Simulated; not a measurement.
# TlS4Br (built on the sites of a database entry of TlClO4): phonons up a ladder of methods, part 3 of 3

Aim: how much do the phonons of TlS4Br (built on the sites of a database entry of TlClO4) hang on the functional and the potentials, and what does each cost?

DFT PBEsol, scalar-relativistic, plane waves, PAW (the session's first sound run).

So far, highest optical mode at the zone centre (no LO-TO term) (cm⁻¹): step 5 (phonons at this level, cutoff 420 eV, level PBEsol, PAW) 320; step 7 (LDA, PAW, cell volume -3.9 %) 328; step 9 (PBE, PAW, cell volume +7.4 %) 302; step 11 (PBE+D4, PAW, cell volume +1.5 %) 310.

The structure was built from a prototype and need not be the compound's stable phase.

### 12. Relaxation at the next level, cutoff 820 eV, level BLYP, NC

BLYP is a GGA built for molecules and tends to give solids large cells. Norm-conserving potentials are used, which need a higher cutoff. The cell is relaxed at this level first, starting from the base cell; the level goes from PBEsol, PAW to BLYP, NC, with a cutoff of 820 eV. More than one thing changes, so a shift can't be laid on one alone.

This step: DFT BLYP, scalar-relativistic, plane waves, norm-conserving pseudopotentials.

input.yaml reads:

```yaml
crystal:
  lattice:
    - [0.0, 4.6786403919, 4.6786403919]
    - [4.6786403919, 0.0, 4.6786403919]
    - [4.6786403919, 4.6786403919, 0.0]
  atoms:
    - { symbol: Tl, position: [0.5, 0.5, 0.5] }
    - { symbol: Br, position: [0.0, 0.0, 0.0] }
    - { symbol: S, position: [0.1552696909, 0.1552696909, 0.1552696909] }
    - { symbol: S, position: [0.5341909273, 0.1552696909, 0.1552696909] }
    - { symbol: S, position: [0.1552696909, 0.1552696909, 0.5341909273] }
    - { symbol: S, position: [0.1552696909, 0.5341909273, 0.1552696909] }
kpoints:
  mp_grid: { grid: [8, 8, 8] }
hamiltonian:
  xc: blyp
  pseudopotentials: { kind: nc }
scf:
  occupations: { method: methfessel_paxton, width: 0.2 }
output:
  forces: true
  stress: true
  eigenvalues: true
relax:
  adjacent_minimum: "off"
  f_tol: 0.001
  max_steps: 60
  cell: { stress_tol: 0.01 }
```

On the command line:

```sh
dft run input.yaml --threads 8 --pin off --max-ram 14336MiB --backend cpu --events-out ev --progress --plain --runs-dir out
```

Numbers of over 12 decimals in the logs are rounded to 6 here.

Output:

```text
[...]
Crystal: 6 atoms, lattice volume = 204.828 Å³
Basis set: ecut = 820 eV, 10969 PW (Γ), exchange–correlation on 128×128×128 points (8 copies of the dense FFT grid, shifted against one another)
Bands: 28, of which v1, the nominal top of the filled ones, is band 22 counted from 1 (21 counted from 0)
Symmetry: 24 space group operations
[...]
cell:  # Å, volume = 244.3275 Å³
    - [0, 4.961894, 4.961894]
    - [4.961894, 0, 4.961894]
    - [4.961894, 4.961894, 0]
  atoms:
    - { symbol: Tl, position: [0.500000, 0.500000, 0.500000] }
    - { symbol: Br, position: [0, 0, 0] }
    - { symbol: S, position: [0.156811, 0.156811, 0.156811] }
    - { symbol: S, position: [0.529568, 0.156811, 0.156811] }
    - { symbol: S, position: [0.156811, 0.156811, 0.529568] }
    - { symbol: S, position: [0.156811, 0.529568, 0.156811] }
[key lines of the parts left out:]
SCF converged after 7 iterations
Free energy (F): -3711.110124 eV
Fermi energy:    2.235009 eV
P = ⅓ Tr σ = 0.0010 GPa (0.010 kbar)
```

Wall time 63 s (8 threads of Arm Neoverse V2, shared host); peak memory 1.4 GiB; 8.2 min of CPU time.

The steps of the relaxation:

| step | energy less that of the first step (eV) | largest force component (eV/Å) | pressure (GPa) | volume (Å³) |
| --- | --- | --- | --- | --- |
| 1 | 0.0000 | 0.2772 | 4.29 | 204.83 |
| 2 | -0.3321 | 0.0955 | 1.71 | 223.51 |
| 3 | -0.4210 | 0.0037 | 0.34 | 238.40 |
| 4 | -0.4259 | 0.0411 | 0.07 | 244.34 |
| 5 | -0.4270 | 0.0010 | 0.00 | 244.09 |
| 6 | -0.4270 | 0.0000 | 0.00 | 244.07 |
| 7* | -0.4282 | 0.0000 | 0.01 | 244.07 |
| 8 | -0.4282 | 0.0001 | 0.00 | 244.33 |
| 9* | -0.4282 | 0.0001 | 0.00 | 244.33 |

Relaxation steps marked * repeat the geometry before them on a plane-wave basis chosen anew for their cell, so energy and pressure can jump there.

The run keeps the 24 symmetry operations that it works with, so distortions that break them were not tested.

| conventional cell, symmetrised | before | after | change |
| --- | --- | --- | --- |
| a (Å) | 9.357 | 9.924 | +6.1 % |
| b (Å) | 9.357 | 9.924 | +6.1 % |
| c (Å) | 9.357 | 9.924 | +6.1 % |
| volume (Å³/atom) | 34.14 | 40.72 | +19.3 % |

The atoms that moved most (Å, as changes of fractional coordinates times the final cell):

| atom | dx | dy | dz | length |
| --- | --- | --- | --- | --- |
| S4 | 0.015 | -0.015 | -0.015 | 0.026 |
| S5 | -0.015 | -0.015 | 0.015 | 0.026 |
| S6 | -0.015 | 0.015 | -0.015 | 0.026 |
| S3 | 0.015 | 0.015 | 0.015 | 0.026 |

Final coordinates:

```xyz
6
Lattice="0.0000 4.9619 4.9619 4.9619 0.0000 4.9619 4.9619 4.9619 0.0000" Properties=species:S:1:pos:R:3 pbc="T T T"
Tl    4.9619    4.9619    4.9619
Br    0.0000    0.0000    0.0000
S     1.5562    1.5562    1.5562
S     1.5562    3.4057    3.4057
S     3.4057    3.4057    1.5562
S     3.4057    1.5562    3.4057
```

The volume is 40.72 Å³/atom, +19.3 % against the base level.

The cell grew by 19.3 % in volume. From the first step to the last the energy fell by 0.428 eV, across changes of basis, and the largest move was 0.026 Å (S4 and 3 other atoms alike).

### 13. Phonons at this level, cutoff 820 eV, level BLYP, NC

Phonons at this level's own cell.

input.yaml, the sections that differ from step 12:

```yaml
crystal:
  lattice:
    - [0.0, 4.9618935824, 4.9618935824]
    - [4.9618935824, 0.0, 4.9618935824]
    - [4.9618935824, 4.9618935824, 0.0]
  atoms:
    - { symbol: Tl, position: [0.5, 0.5, 0.5] }
    - { symbol: Br, position: [0.0, 0.0, 0.0] }
    - { symbol: S, position: [0.1568105627, 0.1568105627, 0.1568105627] }
    - { symbol: S, position: [0.5295683119, 0.1568105627, 0.1568105627] }
    - { symbol: S, position: [0.1568105627, 0.1568105627, 0.5295683119] }
    - { symbol: S, position: [0.1568105627, 0.5295683119, 0.1568105627] }
output:
  eigenvalues: true
phonons:
  method: dfpt
# kpoints, hamiltonian, scf: as in step 12
# relax: removed
```

Output:

```text
[...]
Crystal: 6 atoms, lattice volume = 244.327 Å³
Basis set: ecut = 820 eV, 13107 PW (Γ), exchange–correlation on 144×144×144 points (8 copies of the dense FFT grid, shifted against one another)
Bands: 28, of which v1, the nominal top of the filled ones, is band 22 counted from 1 (21 counted from 0)
Symmetry: 24 space group operations
k-points: 150 of 512 (irreducible under 2 space group operations, time reversal used)
[...]
k-point 1: bands = [... 18 lower, 0.2724, 0.3101, 2.2927, 2.2927, 2.3650, 3.0814, 3.1474, 3.1474, ... 2 higher]
  k-point 2: bands = [... 18 lower, 0.1264, 0.2327, 2.1904, 2.1904, 2.3672, 3.1266, 3.2751, 3.2751, ... 2 higher]
  k-point 149: bands = [... 18 lower, -0.1390, -0.0307, 2.1271, 2.1271, 2.3703, 3.2168, 3.3744, 3.3744, ... 2 higher]
[...]
ASR residual: 6.272e-5 → 0.000e0 eV/Å²; symmetrization residual: 1.524e-5 eV/Å²
  ASR residual per site (eV/Å²): 6.27e-5 3.49e-6 4.83e-6 4.83e-6 4.83e-6 4.83e-6
[...]
[key lines of the parts left out:]
SCF converged after 11 iterations
Free energy (F): -3711.110124 eV
Fermi energy:    2.235009 eV
```

Run time: 3.2 min. Hardware: 8 threads; peak memory 9.3 GiB; 25 min of CPU time.

The highest optical mode at the zone centre (no LO-TO term) is 279.1 cm⁻¹, -41.0 cm⁻¹ against the base run, at a volume +19.3 % from the base. Acoustic zeros apart, the lowest mode solved is imaginary, 292.9i cm⁻¹, so the energy falls along it.

### 14. Comparing the runs

Times are for 8 threads of Arm Neoverse V2, shared host. The runs compared:

| no. | level | highest optical mode at the zone centre (no LO-TO term) (cm⁻¹) | volume per atom (Å³) | lowest optical zone-centre mode (cm⁻¹) | time | memory (GiB) |
| --- | --- | --- | --- | --- | --- | --- |
| 1 | PBEsol, PAW | 320.1 | 34.14 | -306.4 | 47 s | 3.0 |
| 2 | LDA, PAW | 328.0 | 32.80 | -299.9 | 46 s | 2.9 |
| 3 | PBE, PAW | 302.5 | 36.65 | -309.8 | 49 s | 3.2 |
| 4 | PBE+D4, PAW | 310.0 | 34.64 | -309.1 | 48 s | 3.1 |
| 5 | BLYP, NC | 279.1 | 40.72 | -292.9 | 3.2 min | 9.3 |

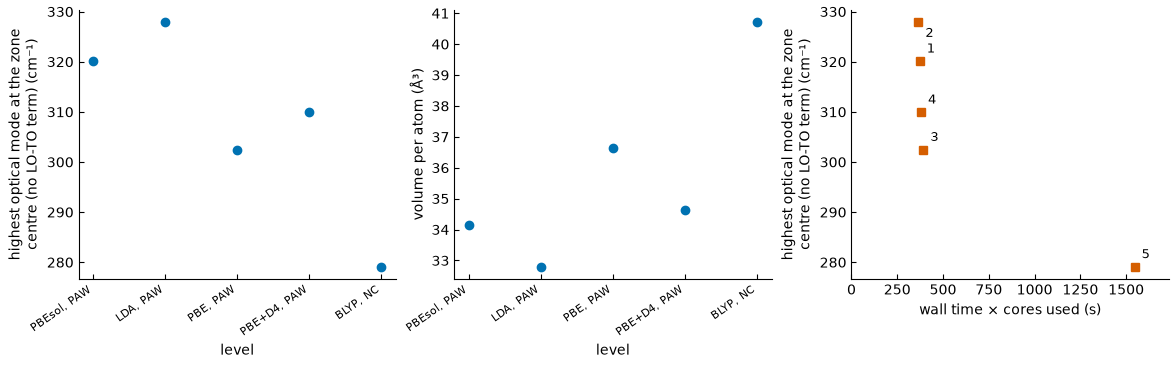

The series as plots; the last panel sets the first result against cost, with the runs numbered as in the table.

### 15. Relaxation at the next level, cutoff 1800 eV, level PBE, JTH PAW

PBE is the common GGA; it tends to give cells a little large. PAW datasets of another library (JTH) are used. The cell is relaxed at this level first, starting from the base cell; the level goes from PBEsol, PAW to PBE, JTH PAW, with a cutoff of 1800 eV. More than one thing changes, so a shift can't be laid on one alone.

This step: DFT PBE, scalar-relativistic, plane waves, JTH PAW.

input.yaml reads:

```yaml
crystal:
  lattice:
    - [0.0, 4.6786403919, 4.6786403919]
    - [4.6786403919, 0.0, 4.6786403919]
    - [4.6786403919, 4.6786403919, 0.0]
  atoms:
    - { symbol: Tl, position: [0.5, 0.5, 0.5] }
    - { symbol: Br, position: [0.0, 0.0, 0.0] }
    - { symbol: S, position: [0.1552696909, 0.1552696909, 0.1552696909] }
    - { symbol: S, position: [0.5341909273, 0.1552696909, 0.1552696909] }
    - { symbol: S, position: [0.1552696909, 0.1552696909, 0.5341909273] }
    - { symbol: S, position: [0.1552696909, 0.5341909273, 0.1552696909] }
kpoints:
  mp_grid: { grid: [8, 8, 8] }
hamiltonian:
  xc: pbe
  pseudopotentials: { kind: paw, source: jth }
scf:
  occupations: { method: methfessel_paxton, width: 0.2 }
output:
  forces: true
  stress: true
  eigenvalues: true
relax:
  adjacent_minimum: "off"
  f_tol: 0.001
  max_steps: 60
  cell: { stress_tol: 0.01 }
```

Output:

```text
[...]
k-point 0: bands = [... 18 lower, 0.6829, 0.6829, 2.8532, 2.8532, 2.8532, 3.5664, 3.5664, 3.5664, ... 2 higher]
  k-point 1: bands = [... 18 lower, 0.6146, 0.6710, 2.7528, 2.7528, 2.8544, 3.6034, 3.6798, 3.6798, ... 2 higher]
  k-point 2: bands = [... 18 lower, 0.4252, 0.5841, 2.6226, 2.6226, 2.8574, 3.7038, 3.8422, 3.8422, ... 2 higher]
  k-point 28: bands = [... 18 lower, 0.2064, 0.8281, 2.2528, 2.4587, 2.8326, 3.2456, 4.2854, 4.7778, ... 2 higher]
End of that report.
Error: SIGTERM received: cancelled by the caller after 4 completed ionic steps
[key lines of the parts left out:]
Free energy (F): -17768.802801 eV
Fermi energy:    2.682867 eV
P = ⅓ Tr σ = 0.0632 GPa (0.632 kbar)
```

It took 73 s on 8 threads; peak memory 4.1 GiB.

The run was cut off at the time limit before the relaxation met all its tests.

The program's message: “cancelled by the caller after 4 completed ionic steps”

### 16. The ladder

All rungs together, with their cost.

Cost is the CPU time of the rung's last relaxation and its phonon run. Ladder, by row:

| level | volume (Å³/atom) | gap on mesh (eV) | highest optical mode at Γ (cm⁻¹) | lowest solved mode, acoustic zeros apart (cm⁻¹) | highest frequency (cm⁻¹) | zero-point energy (eV/cell) | mean ε∞ | core-minutes |
| --- | --- | --- | --- | --- | --- | --- | --- | --- |
| PBEsol, PAW | 34.14 | 0 | 320.1 | -306.4 | – | – | – | 6.6 |
| LDA, PAW | 32.8 | 0 | 328 | -299.9 | – | – | – | 6.8 |
| PBE, PAW | 36.65 | 0 | 302.5 | -309.8 | – | – | – | 7.6 |
| PBE+D4, PAW | 34.64 | 0 | 310 | -309.1 | – | – | – | 7.1 |
| BLYP, NC | 40.72 | 0 | 279.1 | -292.9 | – | – | – | 33.6 |

### 17. Results

```json
{
  "highest optical mode at the zone centre (no LO-TO term), PBEsol, PAW": "320 cm⁻¹",
  "highest optical mode at the zone centre (no LO-TO term), LDA, PAW": "328 cm⁻¹",
  "highest optical mode at the zone centre (no LO-TO term), PBE, PAW": "302 cm⁻¹",
  "highest optical mode at the zone centre (no LO-TO term), PBE+D4, PAW": "310 cm⁻¹",
  "highest optical mode at the zone centre (no LO-TO term), BLYP, NC": "279 cm⁻¹"
}
```

What this shows: Across the rungs the highest optical mode at the zone centre (no LO-TO term) spans 279 cm⁻¹ (BLYP, NC) to 328 cm⁻¹ (LDA, PAW), a spread of 15.3 % of the base value, while the cell spans 32.80 (LDA, PAW) to 40.72 Å³/atom (BLYP, NC). Rung by rung, a larger cell goes with a softer mode, which suggests that volume drives much of the spread. The structure has imaginary modes at every level. The phonon runs cost from 5.7 min (LDA, PAW) to 25 min (BLYP, NC) of CPU time. The lowest optical mode at Γ spans -310 cm⁻¹ (PBE, PAW) to -293 cm⁻¹ (BLYP, NC) (negative means imaginary). With no gap, or one that is small against the smearing, the frequencies hang on the k mesh and the smearing, most of all near Kohn anomalies. A semilocal functional can close a gap that the real compound would have, so the metallic treatment may be an artefact of the level. Spin-orbit coupling is left out, which can matter for the heavy elements here. In the phonons the program treats the change of the C6 weights of the dispersion term with coordination only in part. The starting cell was built on a prototype and not taken from a measurement, so the phase need not exist. These are harmonic frequencies at zero temperature: anharmonic shifts, linewidths and thermal expansion are left out.

[Logs are printed without paths, hosts, clocks, repeated set-up lines and the standing remarks that a program may print on its own settings, such as how far it seeks lower states.]

[Hosts, paths, dates, database ids (printed as entryN), source tags and the programs' standing remarks are cut or masked in the printed files.]
